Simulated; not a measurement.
## Geometry relaxation of SiH$_{2}$BrF$_{3}$

SiH$_{2}$BrF$_{3}$, computed with RKS CAM-B3LYP-D4/def2-SVP.

The input holds or restrains some coordinates. It belongs to a series of runs on one base structure; here: pulled along the bonds that form and break, towards end A. Figures and captions count atoms from 1; the log counts them from 0 in places.

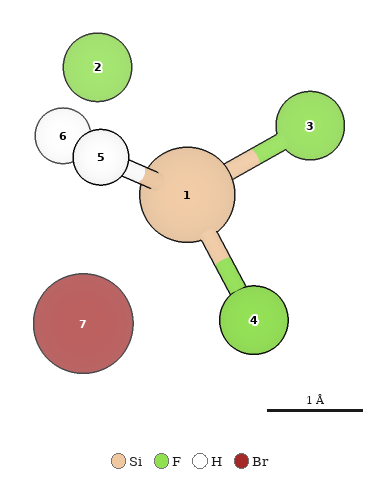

Figure 1. The starting structure (ball-and-stick view, seen at a tilt; atoms are numbered from 1 in the order of the input).

Input
```yaml
crystal:
  periodic: [false, false, false]
  atoms:
    - { symbol: Si, position_ang: [-0.6589, -0.1703, -0.0527] }
    - { symbol: F, position_ang: [1.0773, -0.8296, 0.6973] }
    - { symbol: F, position_ang: [-0.3719, -1.249, -1.1702] }
    - { symbol: F, position_ang: [-1.7902, 0.6581, -0.8211] }
    - { symbol: H, position_ang: [-1.1675, -0.338, 1.2667] }
    - { symbol: H, position_ang: [1.7729, 0.1088, 0.4343] }
    - { symbol: Br, position_ang: [1.1382, 1.8201, -0.3544] }
basis:
  gaussian: { orbitals: def2-SVP }
hamiltonian:
  xc: cam_b3lyp
  dispersion: d4
relax:
  f_tol: 0.15
  max_steps: 25
  restrain:
    - { distance: [0, 6], at: 3.61, k: 30.0 }
    - { distance: [5, 1], at: 2.18, k: 30.0 }
    - { distance: [0, 1], at: 1.68, k: 30.0 }
    - { distance: [5, 6], at: 1.51, k: 30.0 }
output:
  orbitals: {}
```

Run on 4 threads of Arm Neoverse N1, 16 GiB of memory available, shared host.

Run as:
```bash
dft run input.yaml --threads 4 --pin off --max-ram 5120MiB --backend cpu --events-out ev --progress --plain --runs-dir out
```

Output
```
The last accepted step is kept in [file] (removed where the run ends without a failure and the disk answers)
Engine: dft, aarch64-unknown-linux-gnu
Functional definition: CAM-B3LYP
  parameter alpha = 0.19
  parameter beta = 0.46
  parameter omega = 0.33/bohr
  parameter ac = 0.81
  exchange = (1 - alpha - beta)*b88_x + beta*b88_x_sr(omega) + alpha*exact_x + beta*exact_x_lr(omega)
  correlation = (1 - ac)*vwn5_c + ac*lyp_c
1027 factors; integrals over basis functions are off by at most 4.6e-4 eV
295 factors; integrals over basis functions are off by at most 7.0e-7 eV
mean field evaluation 1: about -86090.5350 eV, gradient 4.8e1 eV
mean field evaluation 2: about -86088.7449 eV, gradient 6.2e1 eV
mean field evaluation 4: about -86094.3163 eV, gradient 1.5e0 eV
mean field evaluation 8: about -86094.3276 eV, gradient 1.6e-1 eV
mean field evaluation 16: about -86094.3276 eV, gradient 1.1e-5 eV
mean field -86094.32759635 eV, -3163.9081823345 hartree, gradient 1.1e-5 eV, S^2 0.000000; 0 other end points of the search recorded, 0 dependent functions left out
the calculation of the forces begins
reference -86094.32770216 eV, -3163.9081862230 hartree; 39, 39 occupied and 63, 63 virtual orbitals, 1027 factors
relax step   1: F+E_penalty+E_count = -86094.45847527 eV  Δ(F+E_penalty+E_count) = +0.000e0 eV  max|allowed force component| = 2.504e0 eV/Å  E_restraint = 31.94066377 eV  max|allowed force component, restraints' pulls added| = 3.396e1 eV/Å  Δτ_max = 0.0000 Å  (28 SCF iters, accepted)
  distance Si 0 - Br 6 = 2.6986 Å
  distance H 5 - F 1 = 1.1973 Å
  distance Si 0 - F 1 = 2.0029 Å
  distance H 5 - Br 6 = 1.9883 Å
these checks for a lower state are left out or cut short: starts, cluster_reference, orbital_swaps, neighbouring_geometries, increment
1027 factors; integrals over basis functions are off by at most 4.1e-4 eV
295 factors; integrals over basis functions are off by at most 7.2e-7 eV
mean field -86093.69933858 eV, -3163.8850942873 hartree, gradient 6.9e-5 eV, S^2 0.000000; 0 other end points of the search recorded, 0 dependent functions left out
[... from here on the field's lines of each further geometry are left out, up to the last ...]
relax step   2: F+E_penalty+E_count = -86093.83100183 eV  Δ(F+E_penalty+E_count) = +6.275e-1 eV  max|allowed force component| = 2.793e0 eV/Å  E_restraint = 15.05768011 eV  max|allowed force component, restraints' pulls added| = 2.531e1 eV/Å  Δτ_max = 0.1948 Å  (33 SCF iters, accepted)
relax step   3: F+E_penalty+E_count = -86094.10626859 eV  Δ(F+E_penalty+E_count) = -2.753e-1 eV  max|allowed force component| = 2.812e0 eV/Å  E_restraint = 5.16067150 eV  max|allowed force component, restraints' pulls added| = 1.409e1 eV/Å  Δτ_max = 0.1949 Å  (33 SCF iters, accepted)
relax step   4: F+E_penalty+E_count = -86094.69614674 eV  Δ(F+E_penalty+E_count) = -5.899e-1 eV  max|allowed force component| = 1.711e0 eV/Å  E_restraint = 0.45894917 eV  max|allowed force component, restraints' pulls added| = 3.188e0 eV/Å  Δτ_max = 0.1947 Å  (30 SCF iters, accepted)
relax step   5: F+E_penalty+E_count = -86095.20507869 eV  Δ(F+E_penalty+E_count) = -5.089e-1 eV  max|allowed force component| = 2.100e0 eV/Å  E_restraint = 0.03378598 eV  max|allowed force component, restraints' pulls added| = 2.146e0 eV/Å  Δτ_max = 0.1901 Å  (30 SCF iters, accepted)
relax step   6: F+E_penalty+E_count = -86095.74069012 eV  Δ(F+E_penalty+E_count) = -5.356e-1 eV  max|allowed force component| = 1.816e0 eV/Å  E_restraint = 0.03645558 eV  max|allowed force component, restraints' pulls added| = 1.519e0 eV/Å  Δτ_max = 0.2000 Å  (28 SCF iters, accepted)
relax step   7: F+E_penalty+E_count = -86096.15562972 eV  Δ(F+E_penalty+E_count) = -4.149e-1 eV  max|allowed force component| = 9.819e-1 eV/Å  E_restraint = 0.04521523 eV  max|allowed force component, restraints' pulls added| = 7.591e-1 eV/Å  Δτ_max = 0.1915 Å  (29 SCF iters, accepted)
relax step   8: F+E_penalty+E_count = -86096.37715478 eV  Δ(F+E_penalty+E_count) = -2.215e-1 eV  max|allowed force component| = 1.206e0 eV/Å  E_restraint = 0.04928196 eV  max|allowed force component, restraints' pulls added| = 1.977e-1 eV/Å  Δτ_max = 0.1982 Å  (32 SCF iters, accepted)
the calculation of the forces begins
reference -86096.25826224 eV, -3163.9791329974 hartree; 39, 39 occupied and 63, 63 virtual orbitals, 1029 factors
relax step   9: F+E_penalty+E_count = -86096.38566246 eV  Δ(F+E_penalty+E_count) = -8.508e-3 eV  max|allowed force component| = 1.151e0 eV/Å  E_restraint = 0.05231718 eV  max|allowed force component, restraints' pulls added| = 3.307e-2 eV/Å  Δτ_max = 0.0358 Å  (27 SCF iters, accepted)
```

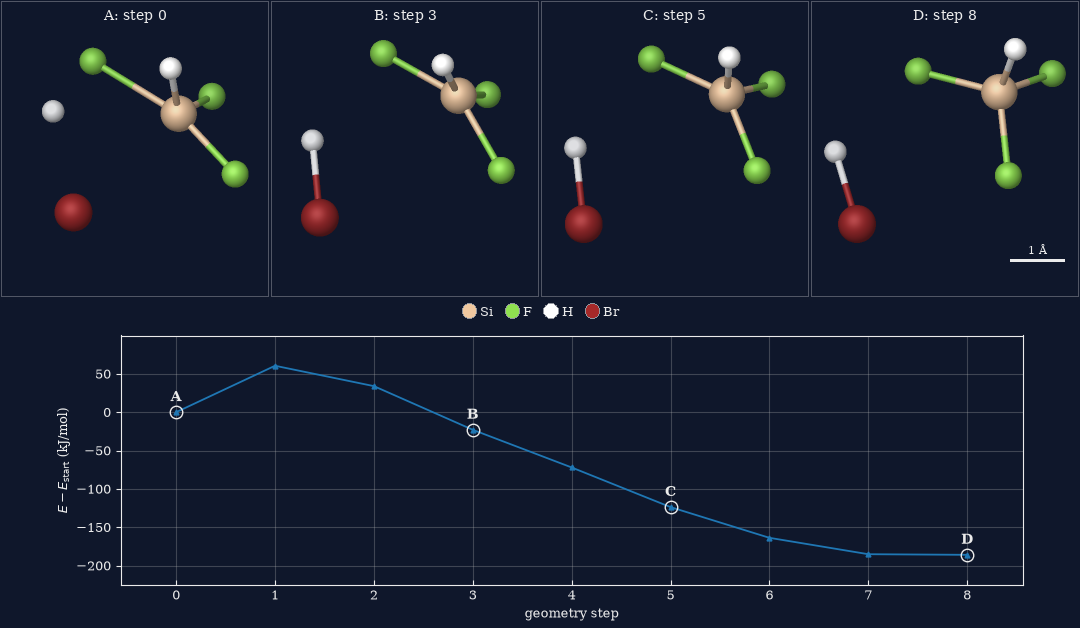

Figure 2. Frames of the restrained relaxation (ball-and-stick view, seen at a tilt) above the curves, on which the letters mark them (the first geometry is step 0 here and step 1 in the log).

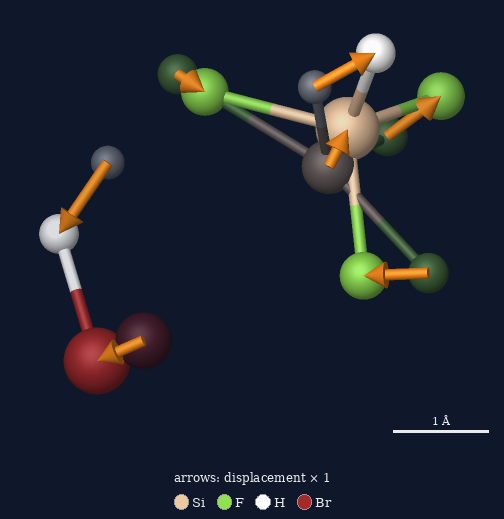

Figure 3. Start (faint) and end (solid) with the displacements as orange arrows, at true length (ball-and-stick view, seen at a tilt). The two geometries are laid on each other by the best rigid fit. The energy falls by 185.9 kJ/mol in 8 geometry steps. Largest force component: 2.5 eV/Å at the start, 1.2 eV/Å at the end. The atom that moves furthest after the best rigid fit is H6 (0.91 Å). Largest moves by element: H 0.91 Å, F 0.73 Å, Br 0.55 Å, Si 0.45 Å. Among the contacts that change: H6–Br7 1.988 → 1.471 Å, Si1–F2 2.003 → 1.639 Å, Si1–H5 1.424 → 1.462 Å, Si1–F3 1.579 → 1.595 Å. New bonds form: H6–Br7 (1.99 → 1.47 Å). Among the angles that change: F2–Si1–F4 164.5° → 113.1°, F2–Si1–H5 85.6° → 108.4°, F2–Si1–F3 83.3° → 105.8°. (Atoms are counted from 1 in the order of the input.)

```
  distance Si 0 - Br 6 = 3.6256 Å
  distance H 5 - F 1 = 2.1799 Å
  distance Si 0 - F 1 = 1.6388 Å
  distance H 5 - Br 6 = 1.4707 Å
1029 factors; integrals over basis functions are off by at most 7.7e-4 eV
295 factors; integrals over basis functions are off by at most 8.8e-7 eV
mean field -86096.25814719 eV, -3163.9791287694 hartree, gradient 5.9e-5 eV, S^2 0.000000; 1 other end points of the search recorded, 0 dependent functions left out
the calculation of the forces begins
reference -86096.25826224 eV, -3163.9791329974 hartree; 39, 39 occupied and 63, 63 virtual orbitals, 1029 factors
Total energy: -86096.38577751 eV, -3163.9838190971 hartree
Atom 0 at    -0.800700    -0.583159     0.047652 Å, force     0.827725    -0.412587     0.492346 eV/Å
Atom 1 at     0.742610    -0.679114     0.590345 Å, force    -1.151104     0.070852    -0.415791 eV/Å
Atom 2 at    -0.933464    -1.699682    -1.084184 Å, force     0.011461     0.003825    -0.005041 eV/Å
Atom 3 at    -1.139629     0.816577    -0.622958 Å, force    -0.019312     0.000489    -0.010940 eV/Å
Atom 4 at    -1.701425    -0.833433     1.171509 Å, force     0.001014    -0.006693    -0.010589 eV/Å
Atom 5 at     2.220049     0.883677     0.234221 Å, force    -0.482303     0.977721    -0.456621 eV/Å
Atom 6 at     1.612459     2.095234    -0.336685 Å, force     0.812518    -0.633607     0.406635 eV/Å
Dipole moment:    -0.144600    -0.203624     0.291399 e Å
```

Trajectory as extended XYZ (Å, eV, eV/Å), 9 frames, from step=1 to step=9
```
7
Properties=species:S:1:pos:R:3:forces:R:3 step=1 energy=-86094.45848
Si   -0.6589   -0.1703   -0.0527    1.9560   1.5828  -0.6973
F     1.0773   -0.8296    0.6973    1.4748   2.5040  -0.5986
F    -0.3719   -1.2490   -1.1702    0.0493  -0.8484  -0.3623
F    -1.7902    0.6581   -0.8211   -0.2571   0.3572   0.1480
H    -1.1675   -0.3380    1.2667   -0.3089  -0.2785   0.7072
H     1.7729    0.1088    0.4343   -2.2904  -1.4932   0.2222
Br    1.1382    1.8201   -0.3544   -0.6238  -1.8239   0.5807
7
Properties=species:S:1:pos:R:3:forces:R:3 step=2 energy=-86093.83100
Si   -0.7255   -0.2943   -0.0217    2.7929   0.8482  -0.6727
F     0.9526   -0.8886    0.6965   -0.6647   2.0529  -0.7166
F    -0.3723   -1.2789   -1.1870   -0.3775  -1.1024  -1.0401
F    -1.7827    0.6494   -0.8103    0.6039  -0.1476   0.6267
H    -1.1794   -0.3520    1.2887   -1.0632  -0.2619   1.4810
H     1.7947    0.2897    0.3654   -1.5593   1.1808  -0.7146
Br    1.3125    1.8747   -0.3317    0.2680  -2.5700   1.0363
7
Properties=species:S:1:pos:R:3:forces:R:3 step=3 energy=-86094.10627
Si   -0.7627   -0.3985    0.0024    2.8116   0.9212  -0.3827
F     0.8215   -0.9638    0.7018   -1.5547   1.7565  -0.6769
F    -0.3779   -1.2970   -1.2061   -0.5962  -1.4391  -1.8233
F    -1.7649    0.6421   -0.7969    1.1804  -0.7066   1.0093
H    -1.1951   -0.3557    1.3083   -1.5487  -0.1819   1.7881
H     1.8501    0.4670    0.3063   -0.8796   2.1842  -0.9874
Br    1.4289    1.9060   -0.3160    0.5872  -2.5341   1.0729
7
Properties=species:S:1:pos:R:3:forces:R:3 step=4 energy=-86094.69615
Si   -0.7945   -0.5173    0.0257    1.7108   1.3267  -0.5574
F     0.6816   -1.0019    0.6961   -0.5181   1.1751  -0.3071
F    -0.4101   -1.3417   -1.2571   -0.8356  -1.1542  -1.2679
F    -1.7225    0.6140   -0.7598    1.2330  -0.9013   0.9989
H    -1.2524   -0.3664    1.3462   -1.5552  -0.3255   1.0945
H     1.9174    0.6419    0.2537   -0.2432   1.0295  -0.4327
Br    1.5804    1.9714   -0.3049    0.2083  -1.1503   0.4718
7
Properties=species:S:1:pos:R:3:forces:R:3 step=5 energy=-86095.20508
Si   -0.7872   -0.5361    0.0358    2.0996  -1.9989   0.2515
F     0.6901   -0.9499    0.6650   -0.5157   1.1081  -0.4296
F    -0.5325   -1.4407   -1.3026   -0.7522  -0.0737   0.9786
F    -1.6301    0.5637   -0.6832   -0.3518   1.8333  -0.7849
H    -1.4352   -0.4184    1.3471   -0.4491  -0.7757  -0.0420
H     2.0106    0.7284    0.2430   -0.2021   0.9072  -0.3752
Br    1.6842    2.0532   -0.3052    0.1712  -1.0003   0.4015
7
Properties=species:S:1:pos:R:3:forces:R:3 step=6 energy=-86095.74069
Si   -0.7626   -0.5381    0.0417    0.8443  -1.8157   0.3905
F     0.7255   -0.9174    0.6407   -0.5888   1.1716  -0.4696
F    -0.6818   -1.5472   -1.2227   -0.4846  -0.0644   0.6896
F    -1.4621    0.6690   -0.6890    0.3197   1.2987  -0.3176
H    -1.5294   -0.5543    1.3037   -0.1215  -0.5463  -0.3160
H     2.0331    0.7841    0.2364   -0.2312   0.9709  -0.3991
Br    1.6772    2.1040   -0.3108    0.2620  -1.0148   0.4221
7
Properties=species:S:1:pos:R:3:forces:R:3 step=7 energy=-86096.15563
Si   -0.7682   -0.5603    0.0454    0.2772  -0.4617   0.1069
F     0.7436   -0.8402    0.6294   -0.8576   0.8923  -0.5544
F    -0.7971   -1.6283   -1.1558   -0.3069   0.0427   0.4214
F    -1.3029    0.7750   -0.6805    0.7591  -0.2864   0.4216
H    -1.6054   -0.6891    1.2565   -0.0039  -0.2661  -0.4001
H     2.0821    0.8246    0.2277   -0.3137   0.9819  -0.4137
Br    1.6477    2.1184   -0.3229    0.4457  -0.9028   0.4182
7
Properties=species:S:1:pos:R:3:forces:R:3 step=8 energy=-86096.37715
Si   -0.8079   -0.5925    0.0474    1.0568  -0.1301   0.3773
F     0.7433   -0.6764    0.5727   -1.2058  -0.0311  -0.3531
F    -0.9391   -1.7118   -1.0804   -0.0575  -0.0343   0.0121
F    -1.1141    0.8133   -0.6338   -0.1277  -0.1416   0.0200
H    -1.7015   -0.8142    1.1803   -0.0367  -0.0532  -0.0110
H     2.2286    0.8836    0.2220   -0.5122   0.9889  -0.4275
Br    1.5906    2.0980   -0.3084    0.8831  -0.5987   0.3823
7
Properties=species:S:1:pos:R:3:forces:R:3 step=9 energy=-86096.38566
Si   -0.8007   -0.5832    0.0477    0.8277  -0.4126   0.4923
F     0.7426   -0.6791    0.5903   -1.1511   0.0709  -0.4158
F    -0.9335   -1.6997   -1.0842    0.0115   0.0038  -0.0050
F    -1.1396    0.8166   -0.6230   -0.0193   0.0005  -0.0109
H    -1.7014   -0.8334    1.1715    0.0010  -0.0067  -0.0106
H     2.2200    0.8837    0.2342   -0.4823   0.9777  -0.4566
Br    1.6125    2.0952   -0.3367    0.8125  -0.6336   0.4066
```

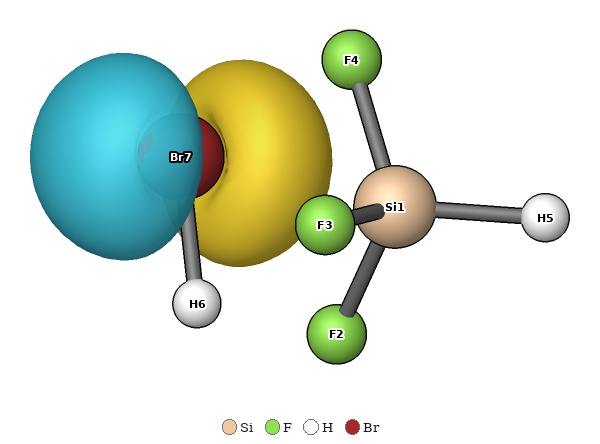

Figure 4. The HOMO−1 at ±0.2 Å⁻³ᐟ² (yellow and cyan are the two phases), seen at an oblique angle. Its energy is −9.69 eV.

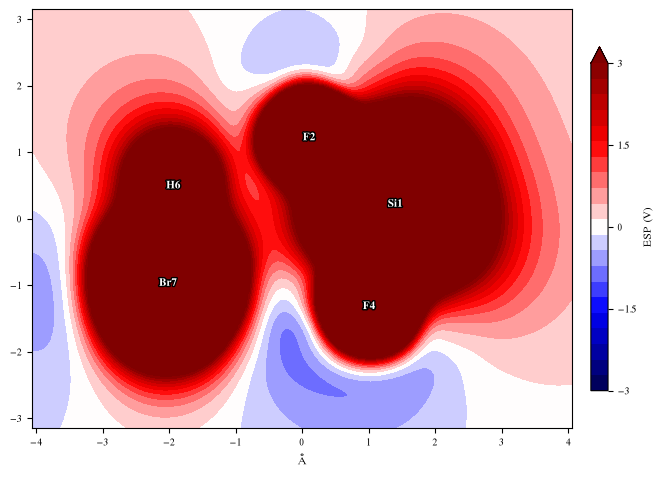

Figure 5. Molecular electrostatic potential on the plane of atoms F2, Si1 and F4. Atoms in the plane: Si, F, H and Br.

Summary

| quantity | value |
| --- | --- |
| outcome | converged under the restraints of the input |
| total energy | −86096.3858 eV |
| mean-field energy | −86096.2583 eV |
| largest force (length of the vector) at the end, held atoms and coordinates included | 1.226 eV/Å |
| wall time | 26 s (CPU time 96 s) |
| peak memory | 0.28 GiB |
